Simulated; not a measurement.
# Br$_{2}$HSb: what the fields show

```tsv
atom	x (Å)	y (Å)	z (Å)
Br	-2.1130	0.1244	-0.1554
Sb	0.2904	-0.0255	-0.8433
Br	1.1624	-1.5456	0.9458
H	0.7158	1.3864	0.0326
```

Geometry: PBE0-D4/def2-TZVP; core potentials replace the inner electrons of Sb.

Level of theory: RKS PBE0-D4/def2-TZVPP.

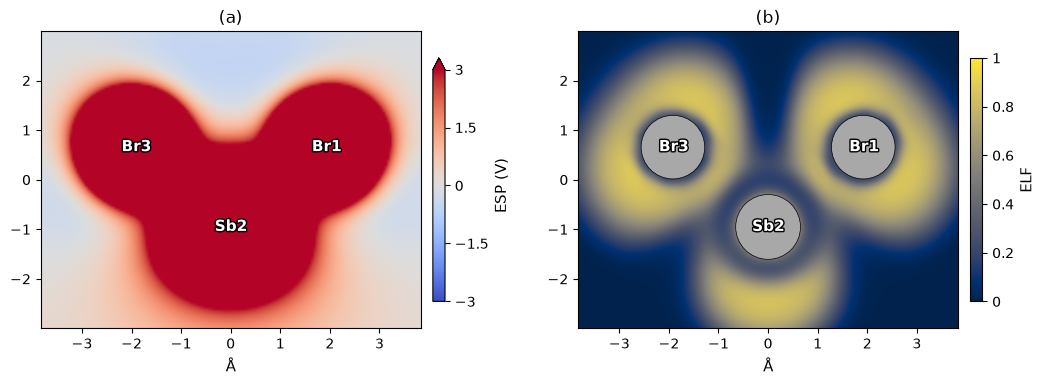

Figure 1. (a) electrostatic potential; (b) electron localisation function on the plane of atoms Br1, Sb2 and Br3. Grey discs cover the atomic cores in the ELF map.

### Interpret the plot.

The plane passes through Br and Sb nuclei.
Sb–Br (2.50 Å): the ELF peaks at about 0.75 in the valence shell of Br, 1.1 Å from its nucleus, and drops to about 0.20 between the two atoms.
The ELF also peaks beside Sb2, Br1 and Br3, away from the bonds: lone-pair regions.
In this plane, outside the dense part of the molecule, the potential is most negative (−0.5 V) near Br1 and Br3.

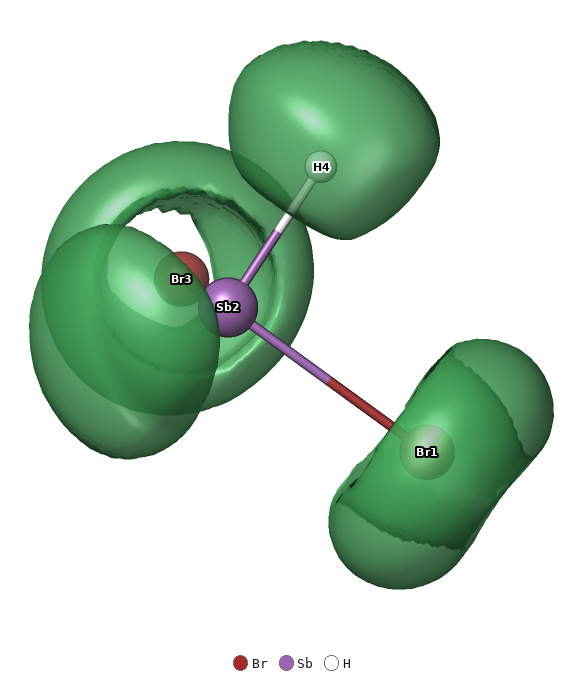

Figure 2. Isosurface of the ELF at 0.8 (green), seen at an oblique angle. Only the valence region is drawn (cores and ρ < 0.01 e/Å³ removed).

### Describe the localisation domains.

The ELF exceeds this value in one region around a hydrogen nucleus, two rings or bowls of non-bonding electrons around Br and one lobe on Sb, pointing away from the bonds (lone pairs). Profiles from the grid: Sb–H (1.72 Å): the ELF climbs to about 1 towards the hydrogen.

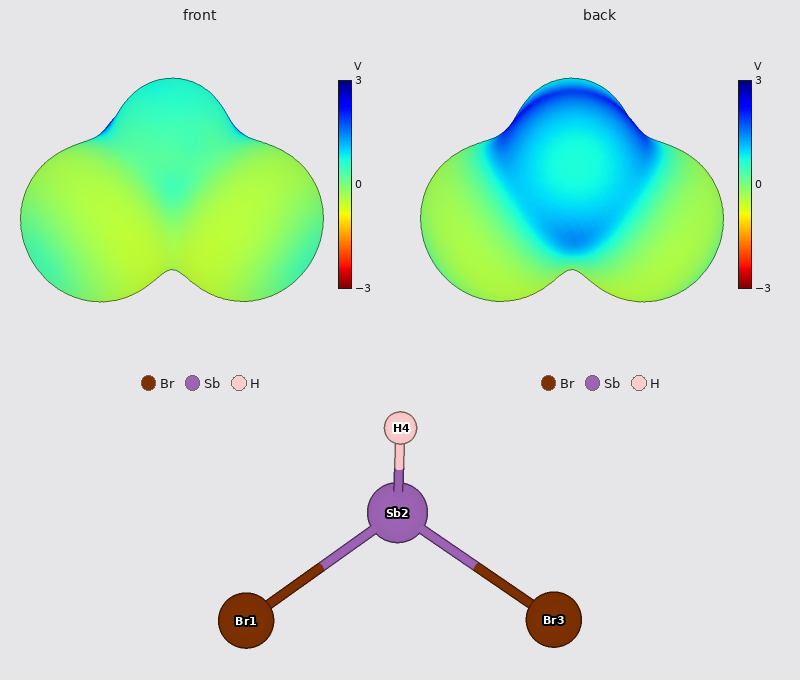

Figure 3. The electrostatic potential painted on the density surface at 0.002 e/bohr³, seen from the front and from behind; red is negative and blue positive. The bare structure is drawn below in the same view.

### Where is the surface potential most negative and most positive?

The most negative region (about −0.5 V) lies over Br1 and Br3, the most positive (about +2.1 V) over Sb2. Br1 shows a σ-hole: about +0.4 V at the tip opposite its bond, against about −0.4 V on its flanks. Br3 shows a σ-hole: about +0.4 V at the tip opposite its bond, against about −0.4 V on its flanks.

The PBE0-D4/def2-TZVPP single point behind this (4 atoms in its input) needed 3.7 s (wall time) on 2 threads of Arm Neoverse V1. The command was `dft run in.yaml --threads 2 --pin off --events-out ev --progress --plain --max-ram 4352MiB`. The host was shared with other jobs. The program was a development build.
